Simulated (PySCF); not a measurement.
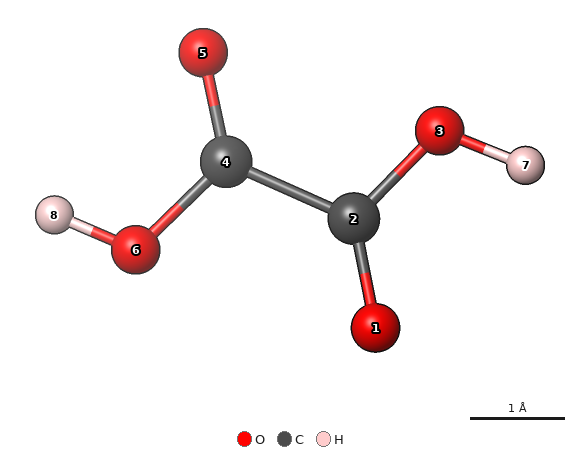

Starting structure of C2H2O4. A ball-and-stick model, seen face on.

The start comes from GFN2-xTB. Its atoms were then displaced at random by about 0.01 Å.

All numbers below come from PBE0-D3(BJ)/def2-SVP geometry optimisation, gas phase in PySCF.

```xyz
8

O     1.0542   -0.2431   -1.3973
C     0.7227   -0.0238   -0.2626
O     1.5620    0.1935    0.7189
C    -0.6929    0.0225    0.2509
O    -1.0342    0.2100    1.3852
O    -1.5840   -0.1859   -0.7367
H     2.5107    0.1698    0.4117
H    -2.4833   -0.1621   -0.4226
```

### Predict the outcome.

Over 7 geometry steps the energy falls by 2.81 kcal/mol. H7 moves most after the best rigid fit: 0.058 Å. Largest moves by element: H 0.058 Å, O 0.039 Å, C 0.029 Å. Among the contacts that change: O3–H7 0.997 → 0.970 Å, C2–C4 1.507 → 1.534 Å, C4–O6 1.346 → 1.326 Å, O6–H8 0.953 → 0.970 Å. Among the angles between lasting bonds that change: C4–O6–H8 112.3° → 106.8°, O5–C4–O6 122.0° → 125.4°, C2–C4–O5 126.5° → 124.2°.

Final geometry:

```xyz
8

O     1.0504   -0.2546   -1.3855
C     0.7329   -0.0312   -0.2532
O     1.5707    0.2111    0.7456
C    -0.7185    0.0129    0.2422
O    -1.0345    0.1947    1.3825
O    -1.5585   -0.1798   -0.7655
H     2.4661    0.1721    0.3753
H    -2.4536   -0.1444   -0.3939
```

After the run, drawn alike:

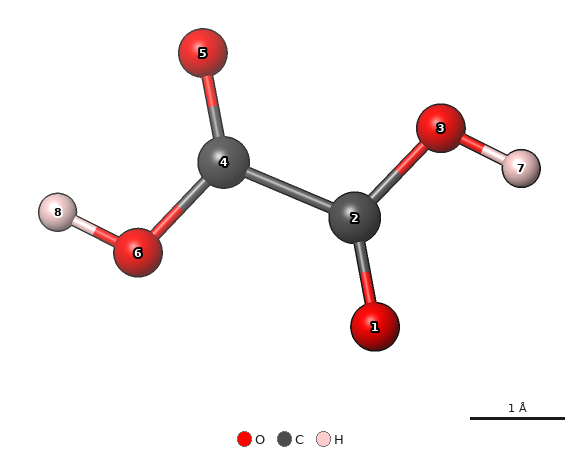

Time and hardware: the PBE0-D3(BJ)/def2-SVP geometry optimisation behind this (8 atoms in its input) needed 22 s of wall time on one thread of Intel Xeon Platinum 8488C, with a peak memory of 0.39 GiB. The host was shared with other jobs.
